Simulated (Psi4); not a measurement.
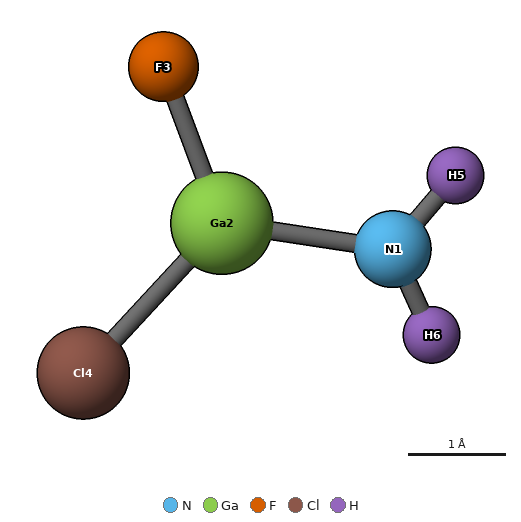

**Figure 1.** The input geometry (ball-and-stick view, seen on its broad side; atoms are numbered from 1 in the order of the input). Sticks mark near contacts. Bond lengths as drawn: Cl–Ga 2.12 Å, F–Ga 1.74 Å, Ga–N 1.79 Å and H–N 1.00 to 1.01 Å.

**GaNH2ClF: geometry relaxation (part 1 of 2)**

- system: GaNH2ClF, SMILES [NH2][Ga]([F])[Cl]
- method: PBE0/def2-TZVP, RKS, dispersion D4 (Psi4 1.11)

The geometry comes from this level: PBE0-D4/def2-TZVP.

Output
```
gradient() will perform analytic gradient computation.

   => Loading Basis Set <=

    Name: DEF2-TZVP
    Role: ORBITAL
    Keyword: BASIS

   => PBE0-D4(BJ,EEQ)ATM: Empirical Dispersion <=

        a1 =       0.400856
        a2 =       5.029288
       alp =      16.000000
        s6 =       1.000000
        s8 =       1.200655
        s9 =       1.000000
        ga =       3.000000
        gc =       2.000000
        wf =       6.000000

         ---------------------------------------------------------
                                   SCF
                              RKS Reference
                        1 Threads,   1525 MiB Core
         ---------------------------------------------------------

  ==> Geometry <==

    Molecular point group: c1
    Full point group: C1

    Geometry (in Bohr), charge = 0, multiplicity = 1:

       Center              X                  Y                   Z               Mass
    ------------   -----------------  -----------------  -----------------  -----------------
         N           -0.589283448039     3.736259816397     0.182222742796    14.003074004430
         GA           0.216495771961     0.451915816397     0.293338642796    68.925573500000
         F            2.741736791961    -0.512411433603     2.176261752796    18.998403162730
         CL          -1.622396718039    -2.378138033603    -1.854524077204    34.968852682000
         H            0.157725281961     4.991982826397     1.396749722796     1.007825032230
         H           -2.167582708039     4.362892996397    -0.667587097204     1.007825032230

  Running in c1 symmetry.

  Rotational constants: A =      0.19945  B =      0.09683  C =      0.06521 [cm^-1]
  Rotational constants: A =   5979.28156  B =   2902.92608  C =   1954.82572 [MHz]
  Nuclear repulsion =  362.460692614806533

  Charge       = 0
  Multiplicity = 1
  Electrons    = 66
  Nalpha       = 33
  Nbeta        = 33

  ==> Algorithm <==

  SCF Algorithm Type is DF.
  DIIS enabled.
  MOM disabled.
  Fractional occupation disabled.
  Guess Type is SAD.
  Energy threshold   = 1.00e-08
  Density threshold  = 1.00e-08
  Integral threshold = 1.00e-12

  ==> Primary Basis <==

  Basis Set: DEF2-TZVP
    Blend: DEF2-TZVP
    Number of shells: 59
    Number of basis functions: 159
    Number of Cartesian functions: 181
    Spherical Harmonics?: true
    Max angular momentum: 3

  ==> DFT Potential <==

   => LibXC <=

    Version 7.1.2

   => Composite Functional: PBE0-D4BJEEQATM <=

    PBE0-d4bjeeqatm Hyb-GGA Exchange-Correlation Functional

    Deriv               =              1
    GGA                 =           TRUE
    Meta                =          FALSE

    Exchange Hybrid     =           TRUE
    MP2 Hybrid          =          FALSE

   => Exchange Functionals <=

    0.7500   Perdew, Burke & Ernzerhof

   => Exact (HF) Exchange <=

    0.2500               HF

   => Correlation Functionals <=

    1.0000   Perdew, Burke & Ernzerhof

   => LibXC Density Thresholds  <==

    XC_HYB_GGA_XC_PBEH:  1.00E-15

   => Molecular Quadrature <=

    Radial Scheme          =       TREUTLER
    Pruning Scheme         =           NONE
    Nuclear Scheme         =       TREUTLER

    Blocking Scheme        =         OCTREE
    BS radius alpha        =              1
    Pruning alpha          =              1
    Radial Points          =             75
    Spherical Points       =            302
    Total Points           =         130009
    Total Blocks           =           1040
    Max Points             =            256
    Max Functions          =            150
    Weights Tolerance      =       1.00E-15

   => Loading Basis Set <=

    Name: (DEF2-TZVP AUX)
    Role: JKFIT
    Keyword: DF_BASIS_SCF

  ==> Integral Setup <==

  DFHelper Memory: AOs need 0.113 GiB; user supplied 0.715 GiB.
  SCF_SUBTYPE=INCORE selected. In-core MEM_DF algorithm will be used.
  Using in-core AOs.

  ==> MemDFJK: Density-Fitted J/K Matrices <==

    J tasked:                   Yes
    K tasked:                   Yes
    wK tasked:                   No
    Memory [MiB]:               732
    Algorithm:                 Core
    Schwarz Cutoff:           1E-12
    Mask sparsity (%):       4.9682
    Fitting Condition:        1E-10

   => Auxiliary Basis Set <=

  Basis Set: (DEF2-TZVP AUX)
    Blend: DEF2-UNIVERSAL-JKFIT
    Number of shells: 160
    Number of basis functions: 584
    Number of Cartesian functions: 752
    Spherical Harmonics?: true
    Max angular momentum: 5

  Cached 100.0% of DFT collocation blocks in 0.403 [GiB].

  Minimum eigenvalue in the overlap matrix is 3.8605984401E-03.
  Reciprocal condition number of the overlap matrix is 6.2906128597E-04.
    Using symmetric orthogonalization.

  ==> Pre-Iterations <==

  SCF Guess: Superposition of Atomic Densities via on-the-fly atomic UHF (no occupation information).

   -------------------------
    Irrep   Nso     Nmo
   -------------------------
     A        159     159
   -------------------------
    Total     159     159
   -------------------------

  ==> Iterations <==

                           Total Energy        Delta E     RMS |[F,P]|

   @DF-RKS iter SAD: -2536.98754342570601   -2.53699e+03   0.00000e+00
   @DF-RKS iter   1: -2538.42948942677140   -1.44195e+00   2.08373e-02 ADIIS/DIIS
   @DF-RKS iter   2: -2488.12112646025753    5.03084e+01   6.83108e-02 ADIIS/DIIS
   @DF-RKS iter   3: -2539.95904505836143   -5.18379e+01   1.06986e-02 ADIIS/DIIS
   @DF-RKS iter   4: -2540.38407997537297   -4.25035e-01   3.33209e-03 ADIIS/DIIS
   @DF-RKS iter   5: -2540.49431867171643   -1.10239e-01   8.41249e-04 ADIIS/DIIS
   @DF-RKS iter   6: -2540.50087220678597   -6.55354e-03   2.68017e-04 ADIIS/DIIS
   @DF-RKS iter   7: -2540.50149736717094   -6.25160e-04   1.18311e-04 ADIIS/DIIS
   @DF-RKS iter   8: -2540.50159573396695   -9.83668e-05   2.48764e-05 DIIS
   @DF-RKS iter   9: -2540.50159980938997   -4.07542e-06   5.73185e-06 DIIS
   @DF-RKS iter  10: -2540.50160017663666   -3.67247e-07   1.55650e-06 DIIS
   @DF-RKS iter  11: -2540.50160020583007   -2.91934e-08   3.66939e-07 DIIS
   @DF-RKS iter  12: -2540.50160020721296   -1.38289e-09   4.70226e-08 DIIS
   @DF-RKS iter  13: -2540.50160020726980   -5.68434e-11   1.02552e-08 DIIS
   @DF-RKS iter  14: -2540.50160020724206    2.77396e-11   2.14991e-09 DIIS
  Energy and wave function converged.

  ==> Post-Iterations <==

   Electrons on quadrature grid:
      Ntotal   =   66.0000013316 ; deviation = 1.332e-06

    Orbital Energies [Eh]
    ---------------------

    Doubly Occupied:

       1A   -372.936695     2A   -101.702678     3A    -46.079679
       4A    -40.795396     5A    -40.791256     6A    -40.789967
       7A    -24.729049     8A    -14.390534     9A     -9.529250
      10A     -7.260999    11A     -7.256399    12A     -7.255835
      13A     -5.598865    14A     -3.872304    15A     -3.864187
      16A     -3.861127    17A     -1.170022    18A     -0.922372
      19A     -0.907783    20A     -0.896605    21A     -0.894371
      22A     -0.888772    23A     -0.853912    24A     -0.826079
      25A     -0.523711    26A     -0.508493    27A     -0.436563
      28A     -0.418318    29A     -0.412776    30A     -0.384031
      31A     -0.352752    32A     -0.344354    33A     -0.300405

    Virtual:

      34A     -0.038647    35A     -0.008795    36A      0.045085
      37A      0.071069    38A      0.097457    39A      0.128058
      40A      0.160251    41A      0.202251    42A      0.205483
      43A      0.220927    44A      0.224653    45A      0.242303
      46A      0.247738    47A      0.298531    48A      0.345383
      49A      0.364648    50A      0.387730    51A      0.408842
      52A      0.432949    53A      0.449989    54A      0.473450
      55A      0.474884    56A      0.500323    57A      0.512649
      58A      0.526623    59A      0.551882    60A      0.601902
      61A      0.612322    62A      0.630206    63A      0.676259
      64A      0.729206    65A      0.798339    66A      0.810853
      67A      0.825867    68A      0.872484    69A      0.929622
      70A      0.947030    71A      0.951233    72A      0.961611
      73A      0.987231    74A      1.020419    75A      1.047989
      76A      1.125041    77A      1.134053    78A      1.178815
      79A      1.233128    80A      1.240375    81A      1.365481
      82A      1.462147    83A      1.475717    84A      1.510144
      85A      1.708191    86A      1.779473    87A      1.804835
      88A      1.859518    89A      1.865469    90A      1.906049
      91A      1.912297    92A      1.940492    93A      1.983891
      94A      2.068680    95A      2.079819    96A      2.093401
      97A      2.095329    98A      2.110527    99A      2.122384
     100A      2.156888   101A      2.173506   102A      2.213693
     103A      2.232920   104A      2.238905   105A      2.254867
     106A      2.270425   107A      2.279897   108A      2.291676
     109A      2.389908   110A      2.414895   111A      2.427198
     112A      2.444518   113A      2.511610   114A      2.555685
     115A      2.621422   116A      2.646299   117A      2.796053
     118A      2.839484   119A      2.890554   120A      3.178097
     121A      3.241306   122A      3.264841   123A      3.336265
     124A      3.476087   125A      3.509582   126A      3.955758
     127A      4.025690   128A      4.165162   129A      4.223043
     130A      4.239492   131A      4.298432   132A      4.304394
     133A      4.500871   134A      4.636096   135A      4.761060
     136A      4.811807   137A      5.011185   138A      5.084107
     139A      5.295217   140A      5.649855   141A      5.744613
     142A      6.921248   143A      6.922274   144A      6.925920
     145A      6.935977   146A      6.937072   147A      6.972794
     148A      7.002996   149A      8.348341   150A      8.369334
     151A      8.563742   152A      8.650497   153A      8.845143
     154A     10.768943   155A     10.793776   156A     11.100204
     157A     24.934920   158A     31.842553   159A     56.956926

    Final Occupation by Irrep:
              A
    DOCC [    33 ]
    NA   [    33 ]
    NB   [    33 ]

  @DF-RKS Final Energy: -2540.50160020724206

   => Energetics <=

    Nuclear Repulsion Energy =            362.4606926148065327
    One-Electron Energy =               -4258.1406281644631235
    Two-Electron Energy =                1446.5884959233942482
    DFT Exchange-Correlation Energy =     -91.4063667755575437
    Empirical Dispersion Energy =          -0.0037938054221011
    VV10 Nonlocal Energy =                  0.0000000000000000
    Total Energy =                      -2540.5016002072420633

Computation Completed

Properties will be evaluated at   0.000000,   0.000000,   0.000000 [a0]

Properties computed using the SCF density matrix

 Multipole Moments:

 ------------------------------------------------------------------------------------
     Multipole            Electronic (a.u.)      Nuclear  (a.u.)        Total (a.u.)
 ------------------------------------------------------------------------------------

 L = 1.  Multiply by 2.5417464519 to convert [e a0] to [Debye]
 Dipole X            :          1.7856817           -2.3285857           -0.5429040
 Dipole Y            :         -3.4529369            4.4780354            1.0250985
 Dipole Z            :          0.8184296           -0.8423338           -0.0239042
 Magnitude           :                                                    1.1602340

 ------------------------------------------------------------------------------------

	total time  =         15 seconds =       0.25 minutes
```

The Psi4 run behind this (6 atoms in its input) needed 21 s of wall time on one thread of AMD EPYC 7R43 (Zen 3). The host was shared with other jobs, which can slow a run.
